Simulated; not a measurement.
Consider WCSe₂O (slab).

```
CELL_PARAMETERS angstrom
3.28575 0.00000 0.00000
-1.64288 2.84555 0.00000
0.00000 0.00000 22.21871
ATOMIC_POSITIONS crystal
W 0.00000 0.00000 0.25584
Se 0.33333 0.66667 0.33164
Se 0.33333 0.66667 0.18003
O 0.50000 0.33333 0.47117
C 0.50000 0.33333 0.52292
```

A point of a scan over the structure, not its minimum; not relaxed (largest force 1.6 eV/Å); PAW files of the earlier set (soft_1).

The calculation used DFT PBE+D3(BJ), scalar-relativistic, plane waves, PAW.

Predict the valence pseudo-density and electron localisation function between the atoms.

Answer. C–O (1.15 Å): ρ is about 4 e/Å³ halfway; the ELF peaks at about 0.85 between the atoms (inside overlapping PAW spheres, so only a guide): a multiple bond.

Does the calculation make it a metal, or give it a gap?

Answer. It is gapped, with a Kohn–Sham gap of 1.3 eV on the k-point mesh, an upper bound to the gap of this method.

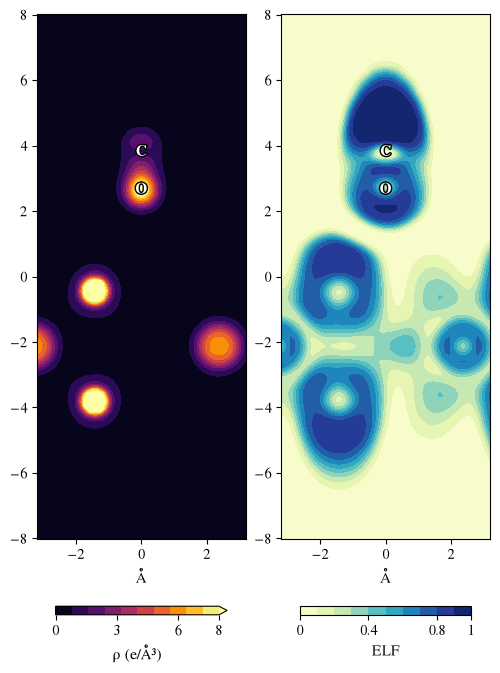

Computed valence pseudo-density and electron localisation function on the (110) plane of the calculation cell, a cut from vacuum to vacuum, in this order. Atoms just off the plane (W, 0.3 Å away and Se, 0.3 Å away) can leave unmarked features too.

The density is the valence pseudo-density of a PAW calculation; it isn't the true density close to the nuclei.

Run time: the PBE+D3(BJ) single point behind this (5 atoms in its input) took 34 s of wall time on one thread of Intel Xeon Platinum 8259CL (Skylake/Cascade Lake), with a peak memory of 0.58 GiB. Launch command: `dft run input.yaml --threads 1 --pin off --max-ram 3072MiB --backend cpu --events-out ev --progress --plain --runs-dir out`. The host was shared, so the time is rough. The program was a development build.
